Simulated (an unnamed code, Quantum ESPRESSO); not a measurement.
# Mode couplings of Ni (Fm-3m) in a second program

Aim: mode couplings and λ of Ni (Fm-3m) by double-delta sums in Quantum ESPRESSO.

Calculated with the unnamed code and Quantum ESPRESSO 7.5; DFT PBE, scalar-relativistic, plane waves, PAW; PAW set soft_1, in the first sound run; inputs show where later runs differ.

## Step 1: Starting point

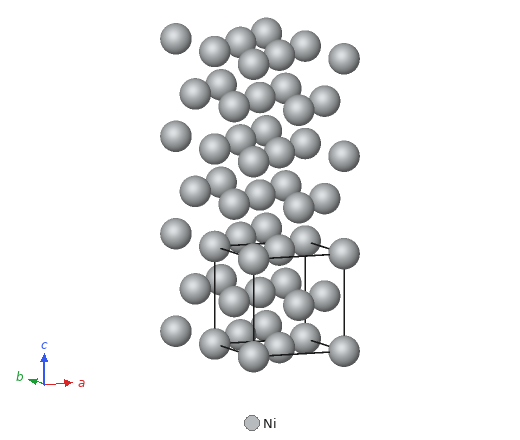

The cell as given, from a free direction (nickel light grey). 1×2×3 cells are drawn. This picture shows the conventional cell, with its axes. Some periodic images of atoms are drawn too.

## Step 2: Relaxation

Lattice constant and positions set the bands and the force constants, so the cell is relaxed first.

Contents of input.yaml:

```yaml
crystal:
  lattice:
    - [0.0, 1.761935, 1.761935]
    - [1.761935, 0.0, 1.761935]
    - [1.761935, 1.761935, 0.0]
  atoms:
    - { symbol: Ni, position: [0.0, 0.0, 0.0], spin: 0.81 }
kpoints:
  mp_grid: { grid: [14, 14, 14] }
hamiltonian:
  xc: pbe
  pseudopotentials: { kind: paw, paw: { folder: soft_1 } }
scf:
  occupations: { method: gaussian, width: 0.1 }
output:
  forces: true
  stress: true
  eigenvalues: true
  populations: true
magnetization:
  spin_polarized: true
relax:
  adjacent_minimum: "off"
  f_tol: 0.005
  max_steps: 80
  cell: { stress_tol: 0.05 }
```

Run with:

```console
dft run input.yaml --threads 4 --pin off --max-ram 12288MiB --backend cpu --events-out ev --progress --plain --runs-dir out
```

Numbers of over 12 decimals in the logs are rounded to 6 here.

Log:

```text
[the first part of the log is left out]
  E_vxc        = -145.616597  (∫ρ·V_xc dr)
  E_paw        = -1656.161892  (= ΣΔE_a)
  E_vpaw       = -597.925294  (= ΣTr[D̂ρ^β])
  E_aug_tail   = 0.001069  (compensation charges beyond the density's cutoff)
  E_ewald      = -3039.819134
  E_smearing   = -0.009982  (= −TS)
  E_closure    = 0.000000  (closes the sum)
  Σ components = -5839.725452   (vs F -5839.725452, Δ=0.00e0)
--- Forces (eV/Å), atoms counted from 1 ---
  atom   1  Ni    -0.00000000     0.00000000    -0.00000000
  max |Σ_I F_I| component: 7.81e-32 eV/Å
--- Stress (GPa, compression-positive) ---
        0.017125       0.000000       0.000000
       -0.000000       0.017125      -0.000000
        0.000000       0.000000       0.017125
  P = ⅓ Tr σ = 0.0171 GPa (0.171 kbar)
--- Band table (eV; the first three rows and the last of 208) ---
  k-point 0 ↑: bands = ["-85.7268", "-45.9868", "-45.9868", "-45.9868", "8.8203", "15.4830", "15.4830", "15.4830", "16.6724", "16.6724", "41.4337", "45.3442", "45.3442", "45.3442"]
  k-point 1 ↑: bands = ["-85.7251", "-45.9977", "-45.9883", "-45.9883", "9.0199", "15.4317", "15.5274", "15.5274", "16.6539", "16.6539", "40.6971", "43.2740", "44.8451", "44.8451"]
  k-point 2 ↑: bands = ["-85.7204", "-46.0282", "-45.9928", "-45.9928", "9.6036", "15.3028", "15.6324", "15.6324", "16.6256", "16.6256", "37.6628", "42.3427", "44.0444", "44.0444"]
  k-point 103 ↓: bands = ["-84.8555", "-45.3440", "-45.3152", "-45.2665", "14.4473", "15.1276", "15.7854", "17.2170", "18.3275", "24.7149", "26.8400", "27.8933", "29.2474", "45.9818"]
--- Relaxed structure (3 steps of the walk, 3 accepted, 1 SCFs on fresh bases) ---
  F+E_penalty+E_count = -5839.72545186 eV   max|allowed force component| = 0.000e0 eV/Å   (the final SCF, on the basis selected at the relaxed cell)
  cell:  # Å, volume = 10.8887 Å³
    - [0, 1.759201, 1.759201]
    - [1.759201, 0, 1.759201]
    - [1.759201, 1.759201, 0]
  atoms:
    - { symbol: Ni, position: [0.0, 0.0, 0.0] }
--- Löwdin populations: 1 site ---
  site symbol       q [e]    m [muB]
     0     Ni     17.7726     0.6430
  spilling = 0.012631 (of n_electrons = 18.000000)
```

Elapsed: 3.6 s, on 4 threads of Intel Xeon Platinum 8375C at 2.90GHz (Ice Lake), shared host; peak memory 0.35 GiB.

Relaxation path:

```tsv
step	energy less that of the first step (eV)	largest force component (eV/Å)	pressure (GPa)	volume (Å³)
1	0.0000	0.0000	-0.87	10.94
2	-0.0001	0.0000	-0.46	10.92
3	-0.0002	0.0000	0.01	10.89
4	-0.0001	0.0000	0.02	10.89
```

The log counts 1 steps on a newly chosen plane-wave basis, not all of them marked here; energy and pressure can jump at such steps.

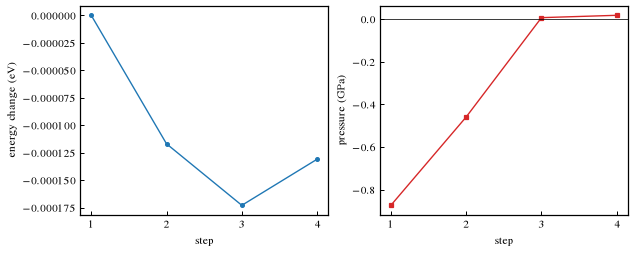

Energy and pressure along the relaxation.

```tsv
conventional cell, symmetrised	before	after	change
a (Å)	3.524	3.518	-0.2 %
b (Å)	3.524	3.518	-0.2 %
c (Å)	3.524	3.518	-0.2 %
volume (Å³/atom)	10.94	10.89	-0.5 %
```

Final coordinates:

```cif
data_structure
_symmetry_space_group_name_H-M 'P 1'
_symmetry_Int_Tables_number 1
_cell_length_a 2.4879
_cell_length_b 2.4879
_cell_length_c 2.4879
_cell_angle_alpha 60.000
_cell_angle_beta 60.000
_cell_angle_gamma 60.000
_cell_volume 10.89
loop_
_atom_site_label
_atom_site_type_symbol
_atom_site_fract_x
_atom_site_fract_y
_atom_site_fract_z
_atom_site_occupancy
Ni1 Ni 0.00000 0.00000 0.00000 1
```

This step gave:

```yaml
magnetization: 0.6124 μB
absolute_magnetization: 0.7092 μB
site_moments: 0.6529 μB
pressure: 0.01713 GPa
volume_per_atom: 10.89 Å³/atom
metallic_on_mesh: yes
gap_on_the_k_mesh: 0 eV
```

The largest force is now zero by symmetry and the largest stress component 0.017 GPa.

## Step 3: Ground state with pw.x

ph.x needs a tightly converged ground state on the same k mesh; the cell is that of the step before.

This step: DFT PBE, scalar-relativistic, plane waves, GBRV ultrasoft pseudopotentials (Quantum ESPRESSO 7.5).

Contents of pw.in:

```
&control
   calculation = 'scf'
   prefix = 'x'
   outdir = './tmp'
   pseudo_dir = './pseudo'
   tprnfor = .true.
   tstress = .true.
/
&system
   ibrav = 0
   nat = 1
   ntyp = 1
   ecutwfc = 52.0
   ecutrho = 416.0
   occupations = 'smearing'
   smearing = 'fd'
   degauss = 0.00734986
   nbnd = 16
   nspin = 2
   starting_magnetization(1) = 0.04
/
&electrons
   conv_thr = 1.0d-11
   mixing_beta = 0.5
/
ATOMIC_SPECIES
 Ni     58.6934  Ni.upf
CELL_PARAMETERS angstrom
     0.000000000    1.759200541    1.759200541
     1.759200541    0.000000000    1.759200541
     1.759200541    1.759200541    0.000000000
ATOMIC_POSITIONS crystal
 Ni     0.000000000   0.000000000   0.000000000
K_POINTS automatic
 15 15 15 0 0 0
```

Run with:

```console
OMP_NUM_THREADS=1 mpirun -n 4 pw.x -nk 4 -in pw.in > pw.x.log
```

Log:

```text
Program PWSCF v.7.5

     This program is part of the open-source Quantum ESPRESSO suite
     for quantum simulation of materials; please cite
         "P. Giannozzi et al., J. Phys.:Condens. Matter 21 395502 (2009);
         "P. Giannozzi et al., J. Phys.:Condens. Matter 29 465901 (2017);
         "P. Giannozzi et al., J. Chem. Phys. 152 154105 (2020);
     in publications or presentations arising from this work. More details at

     Message from routine setup:
     using ibrav=0 with symmetry is DISCOURAGED, use correct ibrav instead

     G-vector sticks info
     --------------------
     sticks:   dense  smooth     PW     G-vecs:    dense   smooth      PW
     Sum         637     313    109                10489     3719     749

     Using Slab Decomposition

     bravais-lattice index     =            0
     lattice parameter (alat)  =       4.7014  a.u.
     unit-cell volume          =      73.4806 (a.u.)^3
     number of atoms/cell      =            1
     number of atomic types    =            1
     number of electrons       =        18.00
     number of Kohn-Sham states=           16
     kinetic-energy cutoff     =      52.0000  Ry
     charge density cutoff     =     416.0000  Ry
     scf convergence threshold =      1.0E-11
     mixing beta               =       0.5000
     number of iterations used =            8  plain     mixing
     Exchange-correlation=  SLA  PW   PBX  PBC
                           (   1   4   3   4   0   0   0)

     celldm(1)=   4.701422  celldm(2)=   0.000000  celldm(3)=   0.000000
     celldm(4)=   0.000000  celldm(5)=   0.000000  celldm(6)=   0.000000

     crystal axes: (cart. coord. in units of alat)
               a(1) = (   0.000000   0.707107   0.707107 )
               a(2) = (   0.707107   0.000000   0.707107 )
               a(3) = (   0.707107   0.707107   0.000000 )

     reciprocal axes: (cart. coord. in units 2 pi/alat)
               b(1) = ( -0.707107  0.707107  0.707107 )
               b(2) = (  0.707107 -0.707107  0.707107 )
               b(3) = (  0.707107  0.707107 -0.707107 )

     PseudoPot. # 1 for Ni read from file:
     ./pseudo/Ni.upf
     Pseudo is Ultrasoft + core correction, Zval = 18.0
     Using radial grid of  865 points,  6 beta functions with:
                l(1) =   0
                l(2) =   0
                l(3) =   1
                l(4) =   1
                l(5) =   2
                l(6) =   2
     Q(r) pseudized with 10 coefficients,  rinner =    0.980   0.980   0.980
                                                       0.980   0.980

     atomic species   valence    mass     pseudopotential
     Ni               18.00    58.69340     Ni( 1.00)

     Starting magnetic structure
     atomic species   magnetization
     Ni              0.040

     48 Sym. Ops., with inversion, found

   Cartesian axes

     site n.     atom                  positions (alat units)
         1        Ni     tau(   1) = (   0.0000000   0.0000000   0.0000000  )

     number of k points=   120  Fermi-Dirac smearing, width (Ry)=  0.0073

     Number of k-points >= 100: set verbosity='high' to print them.

     Dense  grid:    10489 G-vectors     FFT dimensions: (  32,  32,  32)

     Smooth grid:     3719 G-vectors     FFT dimensions: (  24,  24,  24)

     Check: negative core charge=   -0.000015
     Generating pointlists ...
     new r_m :   0.4125 (alat units)  1.9393 (a.u.) for type    1

     Initial potential from superposition of free atoms

     starting charge      16.0000, renormalised to      18.0000
     Starting wfcs are   13 randomized atomic wfcs +    3 random wfcs

     Self-consistent Calculation

     iteration #  1     ecut=    52.00 Ry     beta= 0.50
     Davidson diagonalization with overlap
     ethr =  1.00E-02,  avg # of iterations =  5.5

     total energy              =    -330.04639106 Ry
     estimated scf accuracy    <      31.60634353 Ry

     total magnetization       =     0.14 Bohr mag/cell
     absolute magnetization    =     0.15 Bohr mag/cell

     iteration #  2     ecut=    52.00 Ry     beta= 0.50
     Davidson diagonalization with overlap
     ethr =  1.00E-02,  avg # of iterations =  3.0

     total energy              =    -341.17857241 Ry
     estimated scf accuracy    <      19.27006589 Ry

     total magnetization       =     0.00 Bohr mag/cell
     absolute magnetization    =     0.02 Bohr mag/cell

     iteration #  3     ecut=    52.00 Ry     beta= 0.50
     Davidson diagonalization with overlap
     ethr =  1.00E-02,  avg # of iterations =  2.0

     total energy              =    -343.23352337 Ry
     estimated scf accuracy    <       0.34873314 Ry

     total magnetization       =     0.36 Bohr mag/cell
     absolute magnetization    =     0.38 Bohr mag/cell

     iteration #  4     ecut=    52.00 Ry     beta= 0.50
     Davidson diagonalization with overlap
     ethr =  1.94E-03,  avg # of iterations =  1.2

     total energy              =    -343.28137540 Ry
     estimated scf accuracy    <       0.00683792 Ry

     total magnetization       =     0.45 Bohr mag/cell
     absolute magnetization    =     0.48 Bohr mag/cell

     iteration #  5     ecut=    52.00 Ry     beta= 0.50
     Davidson diagonalization with overlap
     ethr =  3.80E-05,  avg # of iterations =  2.8

     total energy              =    -343.27721016 Ry
     estimated scf accuracy    <       0.01127755 Ry

     total magnetization       =     0.48 Bohr mag/cell
     absolute magnetization    =     0.52 Bohr mag/cell

     iteration #  6     ecut=    52.00 Ry     beta= 0.50
     Davidson diagonalization with overlap
     ethr =  3.80E-05,  avg # of iterations =  2.1

     total energy              =    -343.28201706 Ry
     estimated scf accuracy    <       0.02767197 Ry

     total magnetization       =     0.59 Bohr mag/cell
     absolute magnetization    =     0.64 Bohr mag/cell

     iteration #  7     ecut=    52.00 Ry     beta= 0.50
     Davidson diagonalization with overlap
     ethr =  3.80E-05,  avg # of iterations =  1.5

     total energy              =    -343.28083722 Ry
     estimated scf accuracy    <       0.00785782 Ry

     total magnetization       =     0.68 Bohr mag/cell
     absolute magnetization    =     0.77 Bohr mag/cell

     iteration #  8     ecut=    52.00 Ry     beta= 0.50
     Davidson diagonalization with overlap
     ethr =  3.80E-05,  avg # of iterations =  2.0

     total energy              =    -343.28214348 Ry
     estimated scf accuracy    <       0.00015437 Ry

     total magnetization       =     0.65 Bohr mag/cell
     absolute magnetization    =     0.74 Bohr mag/cell

     iteration #  9     ecut=    52.00 Ry     beta= 0.50
     Davidson diagonalization with overlap
     ethr =  8.58E-07,  avg # of iterations =  2.2

     total energy              =    -343.28211303 Ry
     estimated scf accuracy    <       0.00080324 Ry

     total magnetization       =     0.65 Bohr mag/cell
     absolute magnetization    =     0.74 Bohr mag/cell

     iteration # 10     ecut=    52.00 Ry     beta= 0.50
     Davidson diagonalization with overlap
     ethr =  8.58E-07,  avg # of iterations =  2.0

     total energy              =    -343.28224410 Ry
     estimated scf accuracy    <       0.00000179 Ry

     total magnetization       =     0.65 Bohr mag/cell
     absolute magnetization    =     0.75 Bohr mag/cell

     iteration # 11     ecut=    52.00 Ry     beta= 0.50
     Davidson diagonalization with overlap
     ethr =  9.96E-09,  avg # of iterations =  2.0

     total energy              =    -343.28224367 Ry
     estimated scf accuracy    <       0.00001176 Ry

     total magnetization       =     0.65 Bohr mag/cell
     absolute magnetization    =     0.75 Bohr mag/cell

     iteration # 12     ecut=    52.00 Ry     beta= 0.50
     Davidson diagonalization with overlap
     ethr =  9.96E-09,  avg # of iterations =  2.0

     total energy              =    -343.28224531 Ry
     estimated scf accuracy    <          3.5E-09 Ry

     total magnetization       =     0.65 Bohr mag/cell
     absolute magnetization    =     0.75 Bohr mag/cell

     iteration # 13     ecut=    52.00 Ry     beta= 0.50
     Davidson diagonalization with overlap
     ethr =  1.93E-11,  avg # of iterations =  2.0

     total energy              =    -343.28224531 Ry
     estimated scf accuracy    <          8.2E-10 Ry

     total magnetization       =     0.65 Bohr mag/cell
     absolute magnetization    =     0.75 Bohr mag/cell

     iteration # 14     ecut=    52.00 Ry     beta= 0.50
     Davidson diagonalization with overlap
     ethr =  4.53E-12,  avg # of iterations =  1.0

     total energy              =    -343.28224531 Ry
     estimated scf accuracy    <          8.9E-11 Ry

     total magnetization       =     0.65 Bohr mag/cell
     absolute magnetization    =     0.75 Bohr mag/cell

     iteration # 15     ecut=    52.00 Ry     beta= 0.50
     Davidson diagonalization with overlap
     ethr =  4.95E-13,  avg # of iterations =  1.1

     Magnetic moment per site  (integrated on atomic sphere of radius R)
     atom   1 (R=0.412)  charge= 16.7002  magn=  0.6925

     End of self-consistent calculation

     Number of k-points >= 100: set verbosity='high' to print the bands.

     the Fermi energy is    17.8711 ev

!    total energy              =    -343.28224531 Ry
     estimated scf accuracy    <          7.3E-12 Ry
     smearing contrib. (-TS)   =      -0.00381739 Ry
     internal energy E=F+TS    =    -343.27842793 Ry

     The total energy is F=E-TS. E is the sum of the following terms:
     one-electron contribution =    -191.80554611 Ry
     hartree contribution      =     107.51402998 Ry
     xc contribution           =     -35.56432645 Ry
     ewald contribution        =    -223.42258534 Ry

     total magnetization       =     0.65 Bohr mag/cell
     absolute magnetization    =     0.75 Bohr mag/cell

     convergence has been achieved in  15 iterations

     Forces acting on atoms (cartesian axes, Ry/au):

     atom    1 type  1   force =     0.00000000    0.00000000    0.00000000

     Total force =     0.000000     Total SCF correction =     0.000000

     Computing stress (Cartesian axis) and pressure

          total   stress  (Ry/bohr**3)                   (kbar)     P=        2.00
   0.00001358  -0.00000000   0.00000000            2.00       -0.00        0.00
  -0.00000000   0.00001358  -0.00000000           -0.00        2.00       -0.00
   0.00000000  -0.00000000   0.00001358            0.00       -0.00        2.00

     Writing all to output data dir ./tmp/x.save/ :
     XML data file, charge density, pseudopotentials, collected wavefunctions

   JOB DONE.
```

This step gave:

| Property | Result |
| --- | --- |
| pressure | 0.2000 GPa |
| magnetization | 0.65 μB |

With these potentials, mesh and smearing the cell is at 0.20 GPa.

(Part 1 of 2 ends here.)

[Logs are printed without paths, hosts, clocks, repeated set-up lines and the standing remarks that a program may print on its own settings, such as how far it seeks lower states.]

[Hosts, paths, dates, database ids (printed as entryN), source tags and the programs' standing remarks are cut or masked in the printed files.]
